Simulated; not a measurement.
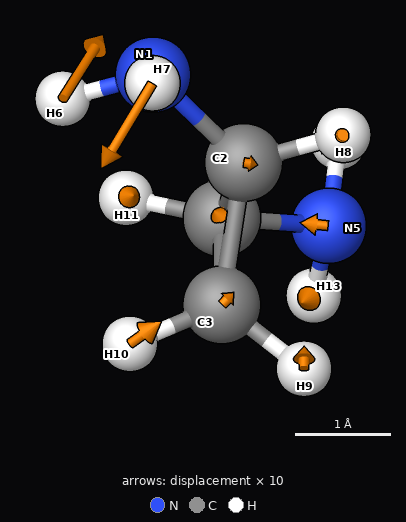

This is a relaxation of C3H8N2. The starting structure is drawn; orange arrows show the displacements, magnified 10 times. The two geometries are superimposed by the best rigid fit.

A ball-and-stick model, seen from a free direction.

The start comes from PBE-D4/def2-SVP.

All numbers below come from an electronic-structure code, RKS PBE0-D4/def2-TZVP. (force threshold 0.005 eV/Å; at most 150 steps)

Question: Atoms of which element are displaced furthest, and by how much?

Answer: Hydrogen: up to 0.11 Å, against 0.04 Å for nitrogen.

Question: What did the optimiser do to the structure, and how much energy did it gain?

Answer: The atom that moves furthest after the best rigid fit is an H atom (0.11 Å). By element the largest moves are H 0.11 Å, N 0.04 Å, C 0.02 Å. Among the contacts that change: C–H 1.114 → 1.093 Å, C–C 1.524 → 1.507 Å, C–C 1.504 → 1.488 Å, H–N 1.029 → 1.012 Å. The energy falls by 1.46 kcal/mol in 6 accepted moves (7 points after the start). The largest force component goes from 0.64 to 0.004 eV/Å. The line search rejected the trial step at point 3 of the run, counted from 0. The run took 27 s on 4 threads of Arm Neoverse V1, on a shared host.
